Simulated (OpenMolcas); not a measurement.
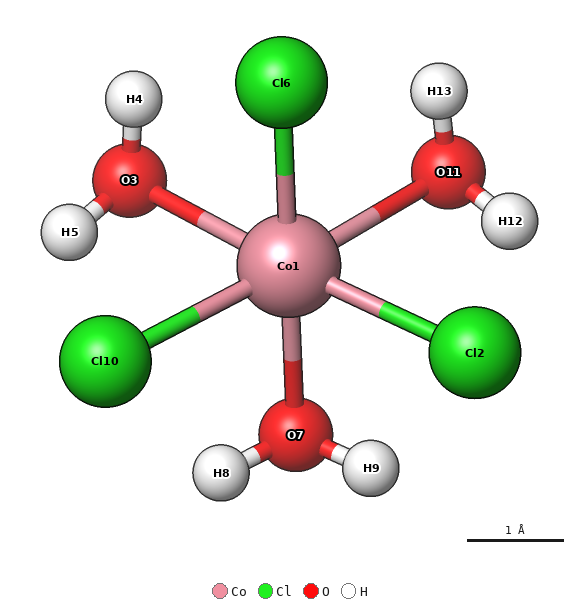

Fig. 1: The structure (ball-and-stick view, seen at a tilt; atoms are numbered from 1 in the order of the input). Sticks mark near contacts.

CoH6Cl3O3 (charge −1): single-point calculation (part 1 of 2)

CoH6Cl3O3, charge −1, multiplicity 4, SMILES [OH2]->[Co-](<-[OH2])(<-[OH2])([Cl])([Cl])[Cl], computed with CASPT2/ANO-RCC-VDZP, DKH2 (OpenMolcas 26.06).

The geometry is that of the parent species in another charge or spin state. The geometry comes from this level: GFN2-xTB.

The input:
```
* Cl3CoH6O3 CASPT2
>>> EXPORT MOLCAS_PRINT=2

&gateway
  coord
  13
  angstrom
  Co       0.207360       0.252580       0.237580
  Cl      -0.146570      -0.021610       2.578570
  O        0.339390       0.149060      -2.089990
  H        1.295410       0.017050      -2.047710
  H        0.207710       1.109850      -2.084640
  Cl       2.349870       0.040130       0.178730
  O       -1.828520       0.386180       0.233030
  H       -1.868550       1.339230       0.037810
  H       -1.936740       0.293480       1.196520
  Cl       0.049230       2.555120      -0.281370
  O        0.189060      -2.064840       0.385820
  H       -0.010950      -1.954700       1.329200
  H        1.153290      -2.101530       0.326440
  basis=ANO-RCC-VDZP
  group=NoSym
  ricd

&seward

&rasscf
  fileorb=$CurrDir/step2.RasOrb
  spin=4
  nactel=13 0 0
  inactive=48
  ras2=8
  orblisting=Nothing

&caspt2
  imaginary=0.1
```

Machine: 1 thread of Arm Neoverse V1, 24 GiB of memory available, shared host.

Launch command:
```bash
export MOLCAS_MEM=1860
pymolcas step7.inp > step7.log
```

Output:
```
--- Start Module: gateway ---

                                              &GATEWAY

                       available to each process: 1.9 GB of memory, 1 thread

++    Symmetry information:
      ---------------------

                    Character Table for C1

                             E
                    a        1  x, y, xy, Rz, z, xz, Ry, yz, Rx, I
--

++    Basis set information:
      ----------------------

      Basis set label: CO.ANO-RCC...5S4P2D1F.

      Electronic valence basis set:
      ------------------
      Associated Effective Charge  27.000000 au
      Associated Actual Charge     27.000000 au
      Nuclear Model: Point charge

      Shell  nPrim  nBasis  Cartesian Spherical Contaminant
         s      21       5        X
         p      15       4        X
         d      10       2                 X
         f       6       1                 X

      Basis set label: CL.ANO-RCC...4S3P1D.

      Electronic valence basis set:
      ------------------
      Associated Effective Charge  17.000000 au
      Associated Actual Charge     17.000000 au
      Nuclear Model: Point charge

      Shell  nPrim  nBasis  Cartesian Spherical Contaminant
         s      17       4        X
         p      12       3        X
         d       5       1                 X

      Basis set label: O.ANO-RCC...3S2P1D.

      Electronic valence basis set:
      ------------------
      Associated Effective Charge   8.000000 au
      Associated Actual Charge      8.000000 au
      Nuclear Model: Point charge

      Shell  nPrim  nBasis  Cartesian Spherical Contaminant
         s      14       3        X
         p       9       2        X
         d       4       1                 X

      Basis set label: H.ANO-RCC...2S1P.

      Electronic valence basis set:
      ------------------
      Associated Effective Charge   1.000000 au
      Associated Actual Charge      1.000000 au
      Nuclear Model: Point charge

      Shell  nPrim  nBasis  Cartesian Spherical Contaminant
         s       8       2        X
         p       4       1        X

      Basis set label: CL.ANO-RCC...4S3P1D.

      Electronic valence basis set:
      ------------------
      Associated Effective Charge  17.000000 au
      Associated Actual Charge     17.000000 au
      Nuclear Model: Point charge

      Shell  nPrim  nBasis  Cartesian Spherical Contaminant
         s      17       4        X
         p      12       3        X
         d       5       1                 X

      Basis set label: O.ANO-RCC...3S2P1D.

      Electronic valence basis set:
      ------------------
      Associated Effective Charge   8.000000 au
      Associated Actual Charge      8.000000 au
      Nuclear Model: Point charge

      Shell  nPrim  nBasis  Cartesian Spherical Contaminant
         s      14       3        X
         p       9       2        X
         d       4       1                 X

      Basis set label: H.ANO-RCC...2S1P.

      Electronic valence basis set:
      ------------------
      Associated Effective Charge   1.000000 au
      Associated Actual Charge      1.000000 au
      Nuclear Model: Point charge

      Shell  nPrim  nBasis  Cartesian Spherical Contaminant
         s       8       2        X
         p       4       1        X

      Basis set label: CL.ANO-RCC...4S3P1D.

      Electronic valence basis set:
      ------------------
      Associated Effective Charge  17.000000 au
      Associated Actual Charge     17.000000 au
      Nuclear Model: Point charge

      Shell  nPrim  nBasis  Cartesian Spherical Contaminant
         s      17       4        X
         p      12       3        X
         d       5       1                 X

      Basis set label: O.ANO-RCC...3S2P1D.

      Electronic valence basis set:
      ------------------
      Associated Effective Charge   8.000000 au
      Associated Actual Charge      8.000000 au
      Nuclear Model: Point charge

      Shell  nPrim  nBasis  Cartesian Spherical Contaminant
         s      14       3        X
         p       9       2        X
         d       4       1                 X

      Basis set label: H.ANO-RCC...2S1P.

      Electronic valence basis set:
      ------------------
      Associated Effective Charge   1.000000 au
      Associated Actual Charge      1.000000 au
      Nuclear Model: Point charge

      Shell  nPrim  nBasis  Cartesian Spherical Contaminant
         s       8       2        X
         p       4       1        X
--

++    Molecular structure info:
      -------------------------

                    ************************************************
                    **** Cartesian Coordinates / bohr, angstrom ****
                    ************************************************

     Center  Label                x              y              z                     x              y              z
        1      CO1              0.391854       0.477307       0.448961              0.207360       0.252580       0.237580
        2      CL2             -0.276977      -0.040837       4.872791             -0.146570      -0.021610       2.578570
        3      O3               0.641354       0.281683      -3.949509              0.339390       0.149060      -2.089990
        4      H4               2.447970       0.032220      -3.869611              1.295410       0.017050      -2.047710
        5      H5               0.392515       2.097313      -3.939399              0.207710       1.109850      -2.084640
        6      CL6              4.440611       0.075835       0.337751              2.349870       0.040130       0.178730
        7      O7              -3.455402       0.729774       0.440363             -1.828520       0.386180       0.233030
        8      H8              -3.531048       2.530778       0.071451             -1.868550       1.339230       0.037810
        9      H9              -3.659908       0.554597       2.261095             -1.936740       0.293480       1.196520
       10      CL10             0.093031       4.828477      -0.531712              0.049230       2.555120      -0.281370
       11      O11              0.357272      -3.901982       0.729094              0.189060      -2.064840       0.385820
       12      H12             -0.020693      -3.693848       2.511824             -0.010950      -1.954700       1.329200
       13      H13              2.179402      -3.971316       0.616882              1.153290      -2.101530       0.326440

                    ***************************************
                    *    InterNuclear Distances / bohr    *
                    ***************************************

               1 CO1           2 CL2           3 O3            4 H4            5 H5            6 CL6
    1 CO1      0.000000
    2 CL2      4.504007        0.000000
    3 O3       4.409882        8.875828        0.000000
    4 H4       4.803726        9.157525        1.825507        0.000000
    5 H5       4.677833        9.092557        1.832631        2.914511        0.000000
    6 CL6      4.070133        6.544909        5.732130        4.655579        6.226352        0.000000
    7 O7       3.855540        5.508416        6.021227        7.342497        5.988233        7.923710
    8 H8       4.443919        6.344687        6.215745        7.584419        5.627535        8.345358
    9 H9       4.439209        4.315057        7.559559        8.669753        7.566256        8.339477
   10 CL10     4.470313        7.283940        5.714484        6.300110        4.377360        6.499617
   11 O11      4.388376        5.699205        6.282760        6.402894        7.601816        5.714003
   12 H12      4.671630        4.357102        7.615246        7.791058        8.679087        6.232201
   13 H13      4.797268        6.292474        6.426937        6.019057        7.796212        4.644395

               7 O7            8 H8            9 H9           10 CL10         11 O11          12 H12
    7 O7       0.000000
    8 H8       1.839954        0.000000
    9 H9       1.840537        2.952362        0.000000
   10 CL10     5.507783        4.333264        6.336433        0.000000
   11 O11      6.006081        7.545325        6.192403        8.824986        0.000000
   12 H12      5.971316        7.551422        5.599646        9.050197        1.834203        0.000000
   13 H13      7.340465        8.670869        7.568677        9.116390        1.826899        2.916884

              13 H13
   13 H13      0.000000

                    *******************************************
                    *    InterNuclear Distances / angstrom    *
                    *******************************************

               1 CO1           2 CL2           3 O3            4 H4            5 H5            6 CL6
    1 CO1      0.000000
    2 CL2      2.383418        0.000000
    3 O3       2.333609        4.696886        0.000000
    4 H4       2.542022        4.845954        0.966017        0.000000
    5 H5       2.475403        4.811574        0.969786        1.542293        0.000000
    6 CL6      2.153822        3.463417        3.033313        2.463626        3.294844        0.000000
    7 O7       2.040264        2.914928        3.186296        3.885482        3.168837        4.193047
    8 H8       2.351620        3.357464        3.289230        4.013502        2.977963        4.416173
    9 H9       2.349128        2.283430        4.000347        4.587836        4.003890        4.413061
   10 CL10     2.365588        3.854495        3.023975        3.333875        2.316399        3.439449
   11 O11      2.322229        3.015889        3.324694        3.388266        4.022708        3.023720
   12 H12      2.472120        2.305679        4.029814        4.122850        4.592775        3.297939
   13 H13      2.538605        3.329834        3.400988        3.185148        4.125578        2.457708

               7 O7            8 H8            9 H9           10 CL10         11 O11          12 H12
    7 O7       0.000000
    8 H8       0.973662        0.000000
    9 H9       0.973970        1.562323        0.000000
   10 CL10     2.914593        2.293064        3.353096        0.000000
   11 O11      3.178281        3.992814        3.276879        4.669981        0.000000
   12 H12      3.159884        3.996041        2.963205        4.789158        0.970619        0.000000
   13 H13      3.884407        4.588426        4.005171        4.824186        0.966753        1.543548

              13 H13
   13 H13      0.000000

                    **************************************
                    *    Valence Bond Angles / degree    *
                    **************************************
                          Atom centers                 Phi
                      4 H4       3 O3       5 H5       105.64
                      3 O3       4 H4       5 H5        37.27
                      3 O3       5 H5       4 H4        37.10
                      8 H8       7 O7       9 H9       106.67
                      7 O7       8 H8       9 H9        36.67
                      7 O7       9 H9       8 H8        36.66
                     12 H12     11 O11     13 H13      105.64
                     11 O11     12 H12     13 H13       37.10
                     11 O11     13 H13     12 H12       37.27
--

            Nuclear Potential Energy            952.51494135 au

--- Stop Module: gateway /rc=_RC_ALL_IS_WELL_ ---
--- Module gateway spent 4 seconds ---

--- Start Module: seward ---

                                              &SEWARD

                       available to each process: 1.9 GB of memory, 1 thread

               SEWARD will generate:
                  Multipole Moment integrals up to order  2
                  Kinetic Energy integrals
                  Nuclear Attraction integrals (point charge)
                  One-Electron Hamiltonian integrals
                  Velocity integrals
                  Relativistic Douglas-Kroll-Hess integrals:
                    - Parametrization         : EXP
                    - DKH order of Hamiltonian: 2
                    - DKH order of Properties : 0
                         - multipole moment operators
                         - electric potential operators
                         - contact operators
                  Orbital angular momentum around (  0.5987   0.6862   0.6574 )
                  Velocity quadrupole around (  0.5987   0.6862   0.6574 )
                  Atomic mean-field integrals
                  RI decomposed two-electron repulsion integrals stored Cholesky style
                   - acCD auxiliary basis
                   - CD Threshold:   1.00E-04

                   Integrals are discarded if absolute value <: 1.00E-14
                   Integral cutoff threshold is set to       <: 1.00E-16

            Nuclear Potential Energy            952.51494135 au

      Basis set specifications :
      Symmetry species         a
      Basis functions          160

--- Stop Module: seward /rc=_RC_ALL_IS_WELL_ ---
--- Module seward spent 12 seconds ---

--- Start Module: rasscf ---

                                              &RASSCF

                       available to each process: 1.9 GB of memory, 1 thread

      Header of the ONEINT file:
      --------------------------

      OrdInt status: non-squared

      Cartesian coordinates in angstrom:
      -----------------------------------------------------
      No.  Label        X            Y            Z
      -----------------------------------------------------
       1   CO1        0.20736000   0.25258000   0.23758000
       2   CL2       -0.14657000  -0.02161000   2.57857000
       3   O3         0.33939000   0.14906000  -2.08999000
       4   H4         1.29541000   0.01705000  -2.04771000
       5   H5         0.20771000   1.10985000  -2.08464000
       6   CL6        2.34987000   0.04013000   0.17873000
       7   O7        -1.82852000   0.38618000   0.23303000
       8   H8        -1.86855000   1.33923000   0.03781000
       9   H9        -1.93674000   0.29348000   1.19652000
      10   CL10       0.04923000   2.55512000  -0.28137000
      11   O11        0.18906000  -2.06484000   0.38582000
      12   H12       -0.01095000  -1.95470000   1.32920000
      13   H13        1.15329000  -2.10153000   0.32644000
      -----------------------------------------------------
      Nuclear repulsion energy =  952.51494135

++    Wave function specifications:
      -----------------------------

      Number of closed shell electrons          96
      Number of electrons in active shells      13
      Max number of holes in RAS1 space          0
      Max nr of electrons in RAS3 space          0
      Number of inactive orbitals               48
      Number of active orbitals                  8
      Number of secondary orbitals             104
      Spin quantum number                      1.5
      State symmetry                             1
--

++    Orbital specifications:
      -----------------------

      Symmetry species                           1
                                                 a
      Frozen orbitals                            0
      Inactive orbitals                         48
      Active orbitals                            8
      RAS1 orbitals                              0
      RAS2 orbitals                              8
      RAS3 orbitals                              0
      Secondary orbitals                       104
      Deleted orbitals                           0
      Number of basis functions                160
--

++    CI expansion specifications:
      ----------------------------

      Number of CSFs                            56
      Number of determinants                    56
      Number of root(s) required                 1
      Root chosen for geometry opt.              1
      CI root used                               1

      highest root included in the CI            1
      max. size of the explicit Hamiltonian     56
--

++    Optimization specifications:
      ----------------------------

      RASSCF algorithm: LK RI/DF
      Maximum number of macro iterations       200
      Maximum number of SX iterations          100
      Threshold for RASSCF energy            1.000E-08
      Threshold for max MO rotation          1.000E-01
      Threshold for max BLB element          1.000E-04
      Level shift parameter                  5.000E-01
      Make Quasi-Newton update
--

      The MO-coefficients are taken from the file:
      step2.RasOrb
      Title: RASSCF average (pseudo-natural) orbitals

      Total molecular charge   -1.00

      ************************************************************************************************************************
      *                                            Wave function control section                                             *
      ************************************************************************************************************************
```

Cost: the OpenMolcas run behind this (13 atoms in its input) took 83 s on one thread of Arm Neoverse V1. The machine was shared with other jobs.
